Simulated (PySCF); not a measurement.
# C4H5NO: NMR shifts, electronic excitations and K edges in gas and solvents, part 2 of 2

PySCF 2.14.0. Atoms count from 0. Earlier steps stand in the parts before.

## 8. Core excitations: BHandHLYP/aug-pcX-1+pcseg-1

Job settings and geometry (Å):

```
{"job": {"kind": "xas", "xc": "BHandHLYP", "basis": {"default": "aug-pcX-1", "H": "pcseg-1"}}, "charge": 0, "multiplicity": 1}
C      3.040597    -0.058287    -0.197761
C      1.899626    -0.048626     0.208099
C      0.532592    -0.038510     0.733136
O      0.294563    -0.136357     1.919319
N     -0.412753     0.089267    -0.235611
C     -1.817880     0.128709     0.065378
H      4.060011    -0.069057    -0.539504
H     -0.100409     0.166781    -1.194409
H     -1.925316     0.026866     1.152948
H     -2.360140    -0.697043    -0.422963
H     -2.273074     1.082599    -0.247089
```

Level: core-valence-separated TDA BHandHLYP/aug-pcX-1 H:pcseg-1, K edges, non-relativistic, gas phase.

Log:

```text
coarse grid: 9592 points
cycle   1  E = -284.9565458354  dE =  1.068e+00  |g| = 8.339e-01  |ddm| = 4.673e+00
cycle   2  E = -284.7393459827  dE =  2.172e-01  |g| = 1.393e+00  |ddm| = 2.292e+00
cycle   3  E = -285.0981228657  dE = -3.588e-01  |g| = 1.035e-01  |ddm| = 1.508e+00
cycle   4  E = -285.1000907622  dE = -1.968e-03  |g| = 5.651e-02  |ddm| = 1.616e-01
cycle   5  E = -285.1007278507  dE = -6.371e-04  |g| = 1.149e-02  |ddm| = 5.916e-02
cycle   6  E = -285.1007574388  dE = -2.959e-05  |g| = 5.627e-03  |ddm| = 2.033e-02
cycle   7  E = -285.1007654115  dE = -7.973e-06  |g| = 2.486e-03  |ddm| = 8.176e-03
final grid: 93896 points
cycle   8  E = -285.1456041285  dE = -7.071e-05  |g| = 4.808e-03  |ddm| = 4.899e-02
cycle   9  E = -285.1455992321  dE =  4.896e-06  |g| = 6.659e-03  |ddm| = 1.094e-02
cycle  10  E = -285.1456087568  dE = -9.525e-06  |g| = 5.986e-04  |ddm| = 6.373e-03
cycle  11  E = -285.1456088197  dE = -6.289e-08  |g| = 3.366e-04  |ddm| = 8.601e-04
cycle  12  E = -285.1456088461  dE = -2.638e-08  |g| = 9.861e-05  |ddm| = 3.391e-04
cycle  13  E = -285.1456088480  dE = -1.926e-09  |g| = 3.032e-05  |ddm| = 1.165e-04
cycle  14  E = -285.1456088483  dE = -3.208e-10  |g| = 1.925e-05  |ddm| = 6.398e-05
converged SCF energy = -285.1456088483

C K edge
   eV          f      from atoms
  282.999   0.06536   C0
  283.188   0.03132   C1
  283.557   0.06709   C1
  283.835   0.05172   C0
  285.150   0.07495   C2
  286.288   0.01085   C0
  286.307   0.01258   C5
  286.569   0.00345   C5
  286.634   0.00144   C1
  286.995   0.00466   C0
  287.112   0.00611   C5
  287.223   0.03375   C5
  287.434   0.02497   C1
  287.538   0.00024   C1
  287.785   0.03632   C5
  287.911   0.00568   C0
  287.922   0.00982   C0
  288.017   0.00196   C1
  288.076   0.00159   C1
  288.243   0.01394   C5

N K edge
   eV          f      from atoms
  399.392   0.02342   N4
  400.492   0.02072   N4
  402.103   0.00242   N4
  402.710   0.00297   N4
  402.913   0.00146   N4
  402.998   0.00940   N4
  403.123   0.00625   N4
  403.566   0.00738   N4

O K edge
   eV          f      from atoms
  529.091   0.03953   O3
  533.103   0.00132   O3
  533.502   0.00658   O3
  533.923   0.00206   O3
  534.089   0.00236   O3
  534.367   0.00113   O3
  534.502   0.00017   O3
  534.993   0.00280   O3
```

It took 14 s on 1 thread, shared host.

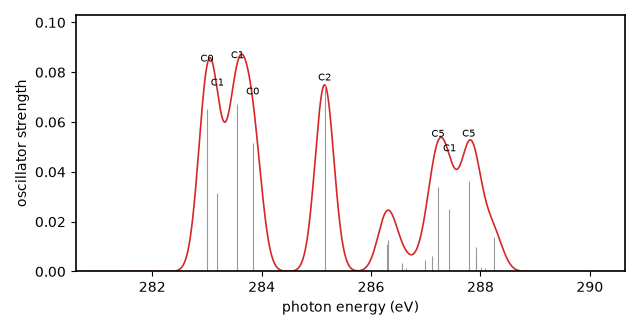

The C K edge. Lines are broadened to a width of 0.40 eV (Gaussian).

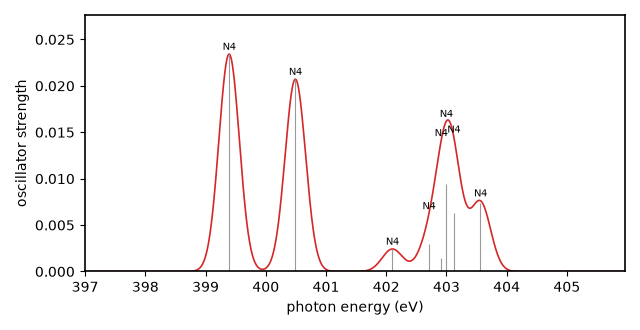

The N K edge. Lines are broadened to a width of 0.40 eV (Gaussian).

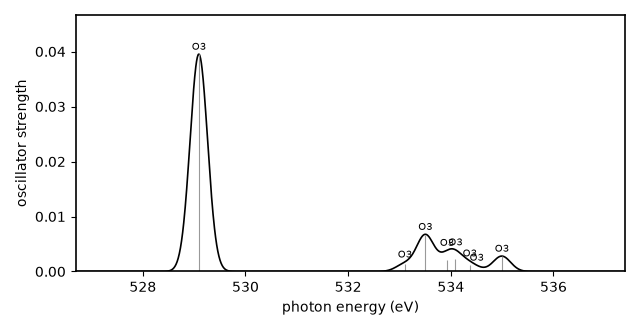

The O K edge. Lines are broadened to a width of 0.40 eV (Gaussian).

## 9. Comparing the runs: NMR shifts

Shifts (ppm) of some atoms, chosen among heavy atoms and hydrogens apart, with basis size and wall time:

```csv
run,C2,C0,C5,H7,H6,O3,N4,functions,time
PBE0/pcSseg-1 in dichloromethane,155.1,81.9,25.8,5.47,3.02,384.8,142.0,127,7.9 s
PBE0/pcSseg-1 in dimethylsulfoxide,155.5,82.7,26.0,5.64,3.12,378.8,144.1,127,6.6 s
```

The continuum's effect on the ground state:

```csv
solvent,ε,polarisation energy (Eh),μ (D)
dichloromethane,8.93,-0.0141,4.96
dimethylsulfoxide,46.83,-0.0171,5.15
```

## 10. Comparing the runs: electronic excitations

Excitations and ground-state properties, with basis size and wall time:

```csv
run,lowest singlet (eV),brightest (eV),f,gap (eV),α (Å³),μ (D),functions,time
CAM-B3LYP/def2-SVPD,5.09,6.19,0.113,9.25,8.83,3.97,163,14 s
CAM-B3LYP/def2-SVPD in dichloromethane,5.27,6.07,0.227,9.15,11.13,5.20,163,15 s
CAM-B3LYP/def2-SVPD in dimethylsulfoxide,5.31,6.05,0.240,9.13,11.59,5.44,163,12 s
```

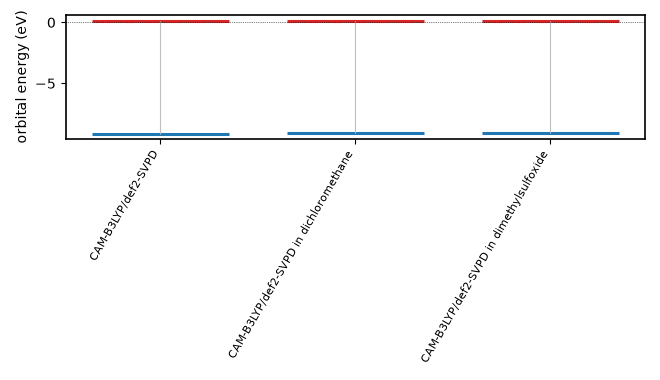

HOMO (blue) and LUMO (red) run by run.

The continuum's effect on the ground state:

```csv
solvent,ε,polarisation energy (Eh),μ (D)
dichloromethane,8.93,-0.0148,5.20
dimethylsulfoxide,46.83,-0.0180,5.44
```

## 11. Outcome

The summary covers parts 1 to 2.

| quantity | value |
| --- | --- |
| point group | Cs |
| rotational constants (main isotopes) | 8.93, 2.35, 1.88 GHz |
| 13C shifts against TMS (PBE0/pcSseg-1, dichloromethane) | 155.1, 81.9, 81.2, 25.8 ppm |
| 1H shifts against TMS (PBE0/pcSseg-1, dichloromethane, means over atoms taken as alike) | 5.47, 3.02, 3.00 ppm |
| 17O shifts against H2O (PBE0/pcSseg-1, dichloromethane) | 384.8 ppm |
| 15N shifts against NH3 (PBE0/pcSseg-1, dichloromethane) | 142.0 ppm |
| lowest singlet (CAM-B3LYP/def2-SVPD) | 5.09 eV (244 nm), f = 0.000 |
| brightest single state of those computed | state 3, 6.19 eV, f = 0.113 |
| C K edge | first line 283.00 eV, strongest 285.15 eV (f = 0.075) |
| N K edge | first line 399.39 eV, strongest 399.39 eV (f = 0.023) |
| O K edge | first line 529.09 eV, strongest 529.09 eV (f = 0.040) |
| range of the shift of O3 | 378.8 to 384.8 ppm |
| range of the lowest singlet | 5.09 to 5.31 eV |

In words: Over 4 steps the energy fell by 0.037 eV; of the close pairs, C0–H6 changed most, 1.051 to 1.075 Å. C2 (amide carbonyl carbon) lies farthest downfield among carbon, at 155.1 ppm; it is a carbonyl in resonance with an O or N lone pair, the region of acids, esters and amides. The first singlet state (HOMO−1→LUMO 0.95) lies at 5.09 eV and is dark; of the 6 states computed, the strongest absorption comes from state 3 at 6.19 eV. At the C edge the strongest single line lifts a 1s electron of C2 into LUMO (weight 0.72), 2.2 eV above the first line. At the N edge the strongest single line lifts a 1s electron of N4 into LUMO (weight 0.86), and it is the first line. At the O edge the strongest single line lifts a 1s electron of O3 into LUMO (weight 0.78), and it is the first line. Absolute edge energies from this method are off by several eV; spacings are better. Across the 2 runs the shift of O3 moves most, between 378.8 (PBE0/pcSseg-1 in dimethylsulfoxide) and 384.8 ppm (PBE0/pcSseg-1 in dichloromethane). The continuum holds electrostatics alone: no hydrogen bonds to the solvent, and the gas-phase geometry is kept.
